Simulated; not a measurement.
# Y on W(110): the work function

The potential energy of an electron, averaged over planes parallel to the surface, for a clean slab of W(110) and one with Y on its upper face (PBE). Zero is each slab's Fermi level.

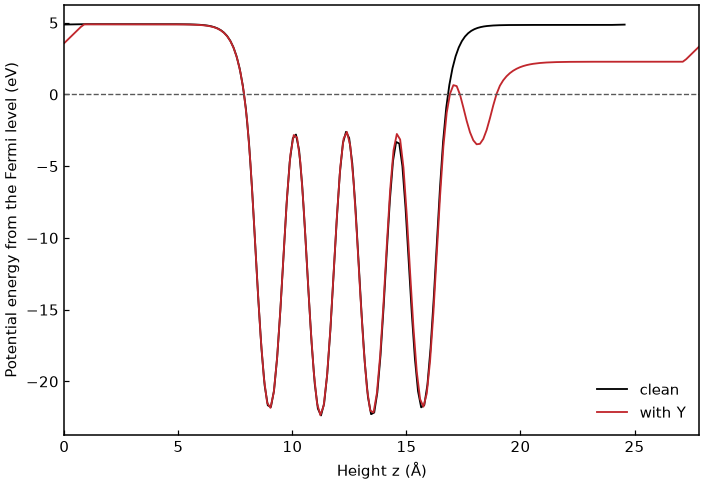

There is one Y atom to 28.2 Å² of surface. Y lowers the work function of the covered face from 4.84 to 2.28 eV; the bare lower face of the same slab stays at 4.88 eV. A drop means that the layer carries a dipole with its positive end outwards, of 0.40 e Å for each adsorbate. The slopes at the cell's edges are the counter-step of the dipole correction.

Values given without a source come from calculations.

What the underlying runs cost (PBE, cutoff 420 eV), all on 4 threads of Arm Neoverse V1, shared host:

| run | formula | atoms | k-mesh | wall time |
| --- | --- | --- | --- | --- |
| relaxation of atoms | W | 4 | 12×12×1 | 30 s |
| relaxation of atoms and DOS | YW16 | 17 | 6×6×1 | 9.4 min |
